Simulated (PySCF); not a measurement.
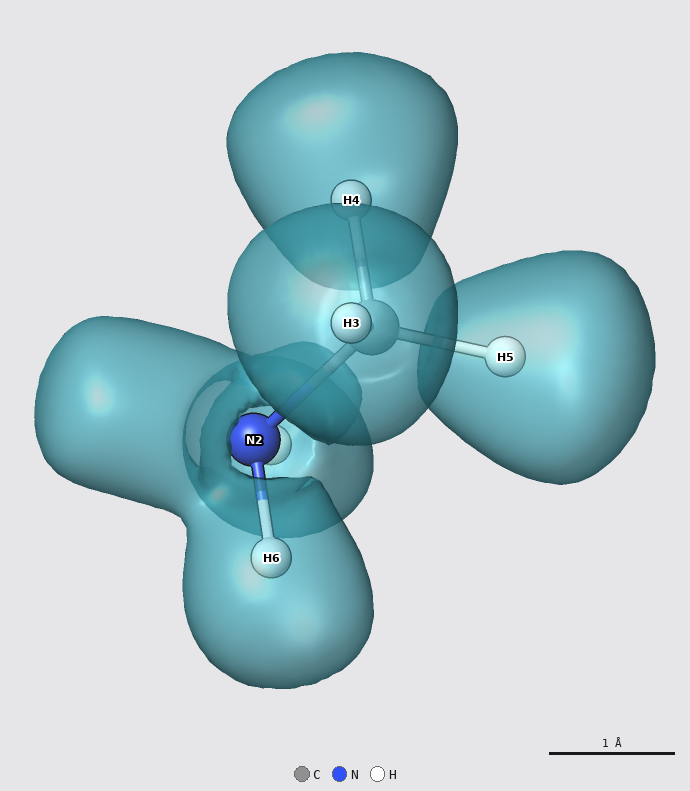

Figure 1: CH5N (methylamine). Isosurface of the ELF at 0.75 (cyan), seen at an oblique angle. Only the valence region is drawn (cores and ρ < 0.01 e/Å³ removed).

Geometry: PBE0-D3(BJ)/def2-SVP.

The calculation used PySCF 2.14.0, density-fitted response routines, DFT single point, gas phase, functional M06-2X.

The calculation's input:

```
{"job": {"kind": "sp", "xc": "M06-2X", "basis": "def2-TZVP", "grid": 3}, "charge": 0, "multiplicity": 1}
C     -0.551264     0.092027    -0.038787
N      0.865088    -0.068764    -0.286190
H     -1.123929    -0.589768    -0.687920
H     -0.863863     1.113536    -0.308995
H     -0.891357    -0.087770     1.003381
H      1.164729    -1.010593    -0.043493
H      1.403996     0.558845     0.306577
```

Run with:

```sh
OMP_NUM_THREADS=1 python redox_run.py task.json out
```

Question: Identify the bonds, lone pairs and shells in this picture.

Answer: The ELF exceeds this value in three regions around hydrogen nuclei and one joined region spread over several atoms (H, N), in which their bonds and any lone pairs are merged.

Values along some short contacts:
C–N (1.45 Å): the ELF peaks at about 0.90 between the atoms; a shared electron pair. N–H (1.02 Å): the ELF climbs to about 1 towards the hydrogen, as it does in any bond to H; an ordinary covalent bond to hydrogen.

Cost: the PySCF run behind this (7 atoms in its input) needed 3 s of wall time on one thread of Arm Neoverse V2, with a peak memory of 0.45 GiB. The host was shared with other jobs, which can slow a run.
